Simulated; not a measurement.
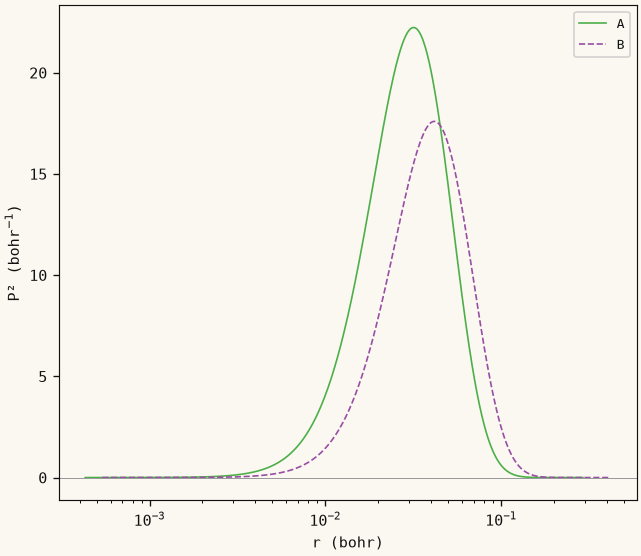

Two nuclei with the same 5 electrons, [He] 2s2 2p1 (open shells shared over both j by 2j + 1), were computed: Np⁸⁸⁺; Ts¹¹²⁺. Method: Dirac Kohn-Sham, PBE, spin-unpolarised, spherical densities, point nucleus; computed with the in-house radial solver.

The plot shows P² of the 2p3/2 orbital in both runs (large components where relativistic).

**Which curve belongs to which run?**

A is Ts¹¹²⁺ (⟨r⟩ = 0.0406 bohr, eigenvalue −45.71 keV); B is Np⁸⁸⁺ (⟨r⟩ = 0.0528 bohr, eigenvalue −27.97 keV). The larger nuclear charge pulls the orbital in.

Cost: two timed runs behind this needed 0.04 s of wall time each, on one thread (processor not recorded).
